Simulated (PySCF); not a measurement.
# C2H5S2 (SMILES [CH2]SSC): UPBE0/6-31G(d) (spherical functions)

Aim: the vertical doublet–quartet gap of C2H5S2 at UPBE0/6-31G* (spherical functions), from 2 runs. 

Program for the calculation: PySCF 2.14.0.

### 1 Starting point

The species is C2H5S2 (9 atoms), meant as a doublet with charge 0. SMILES: `[CH2]SSC`. The coordinates come from a PBE0-D4/def2-TZVP relaxation. This is one conformer, not always the lowest.

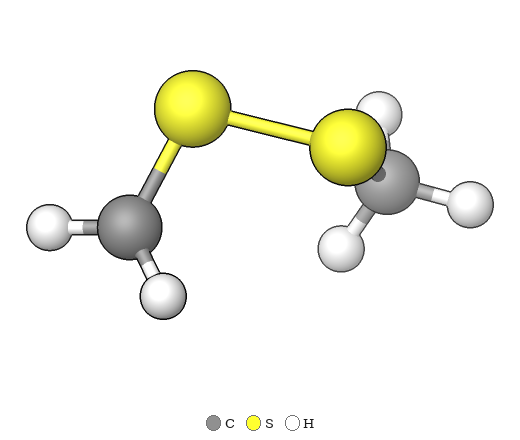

The structure, seen from a chosen angle (carbon grey, sulfur yellow, hydrogen white).

### 2 A single-point energy at UPBE0/6-31G(d) (spherical functions)

The input, calc.py:

```python
from pyscf import gto, dft

system = gto.Mole()
system.atom = '''
C   -0.266100   1.444300  -1.324500
S    1.223300   0.811500  -0.799100
S    0.892400   0.305900   1.149500
C    0.031800  -1.272800   0.996500
H   -0.409300   1.537400  -2.393000
H   -0.958400   1.885900  -0.621300
H   -0.902000  -1.148400   0.449500
H    0.664800  -2.013300   0.509100
H   -0.188000  -1.596900   2.016200
'''
system.spin = 1
system.max_memory = 1860
system.basis = '6-31g*'
system.verbose = 4
system.build()

mf = dft.UKS(system)
mf.xc = 'pbe0'
mf.conv_tol = 1e-10
mf.grids.level = 4
mf.kernel()
if not mf.converged:
    mf = mf.newton().run(mf.mo_coeff, mf.mo_occ)

etot = mf.e_tot
print('E = %.10f Eh' % etot)
```

Run with:

```sh
$ OMP_NUM_THREADS=1 python calc.py
```

Log:

```text
PySCF version 2.14.0

[... 57 lines left out ...]
WARN: HOMO -0.165097927665534 >= LUMO -0.165097927665532
[... 54 lines left out ...]
converged SCF energy = -875.126117992129  <S^2> = 0.75604819  2S+1 = 2.0060391
E = -875.1261179921 Eh
```

Run time: 23 s. Hardware: 1 thread of Arm Neoverse V2, shared host; peak memory 0.4 GiB.

### 3 The quartet at the same level

The input, job.py:

```python
from pyscf import gto, dft

system = gto.Mole()
system.atom = [
    ('C', (-0.266100, 1.444300, -1.324500)),
    ('S', (1.223300, 0.811500, -0.799100)),
    ('S', (0.892400, 0.305900, 1.149500)),
    ('C', (0.031800, -1.272800, 0.996500)),
    ('H', (-0.409300, 1.537400, -2.393000)),
    ('H', (-0.958400, 1.885900, -0.621300)),
    ('H', (-0.902000, -1.148400, 0.449500)),
    ('H', (0.664800, -2.013300, 0.509100)),
    ('H', (-0.188000, -1.596900, 2.016200)),
]
system.spin = 3
system.max_memory = 1860
system.charge = 0
system.basis = '6-31g*'
system.verbose = 3
system.build()

myscf = dft.UKS(system, xc='pbe0')
myscf.conv_tol = 1e-10
myscf.grids.level = 4
myscf.kernel()
if not myscf.converged:
    myscf = myscf.newton().run(myscf.mo_coeff, myscf.mo_occ)

energy = myscf.e_tot
print('E = %.10f Eh' % energy)
```

Run with:

```sh
$ OMP_NUM_THREADS=1 python job.py
```

Log:

```text
WARN: HOMO -0.0720490701390335 >= LUMO -0.274316403040422

WARN: HOMO -0.0872248285622925 >= LUMO -0.185497026093703

WARN: HOMO -0.0965467050834543 >= LUMO -0.170844809089855

WARN: HOMO -0.103907634486024 >= LUMO -0.178097132729137

WARN: HOMO -0.103173717441752 >= LUMO -0.173217979692512

WARN: HOMO -0.102288651930897 >= LUMO -0.172343318879507

WARN: HOMO -0.102742262923368 >= LUMO -0.172597164369187

WARN: HOMO -0.102562063733146 >= LUMO -0.172452090408244

WARN: HOMO -0.102580713905247 >= LUMO -0.17245364709516

WARN: HOMO -0.102592780207972 >= LUMO -0.172467322075742

WARN: HOMO -0.102584120351685 >= LUMO -0.172455879914458

WARN: HOMO -0.102596765227359 >= LUMO -0.172466477974032

WARN: HOMO -0.102593910829967 >= LUMO -0.172458502605915

WARN: HOMO -0.102595810461178 >= LUMO -0.172461607240223

WARN: HOMO -0.102595701213917 >= LUMO -0.172460875596825

WARN: HOMO -0.102595196657667 >= LUMO -0.172460502982705

WARN: HOMO -0.102595618244812 >= LUMO -0.172460922343957

converged SCF energy = -874.971119160285  <S^2> = 3.7604187  2S+1 = 4.005206
E = -874.9711191603 Eh
```

It took 26 s on 1 thread of Arm Neoverse V2, shared host; peak memory 0.4 GiB.

### 4 Summary of results

At UPBE0/6-31G* (spherical functions):

```
                                        quantity          value
                           doublet: total energy  -875.12612 Eh
                          doublet: dipole moment         1.91 D
     doublet: HOMO energy (highest over α and β)       -5.33 eV
      doublet: LUMO energy (lowest over α and β)       -1.29 eV
                                   doublet: ⟨S²⟩          0.756
                           quartet: total energy  -874.97112 Eh
                          quartet: dipole moment         2.88 D
     quartet: HOMO energy (highest over α and β)       -2.79 eV
                                   quartet: ⟨S²⟩          3.760
vertical energy of the quartet above the doublet       4.218 eV
```

**Reading.** At this shape the quartet lies 4.22 eV (97 kcal/mol) above the doublet.
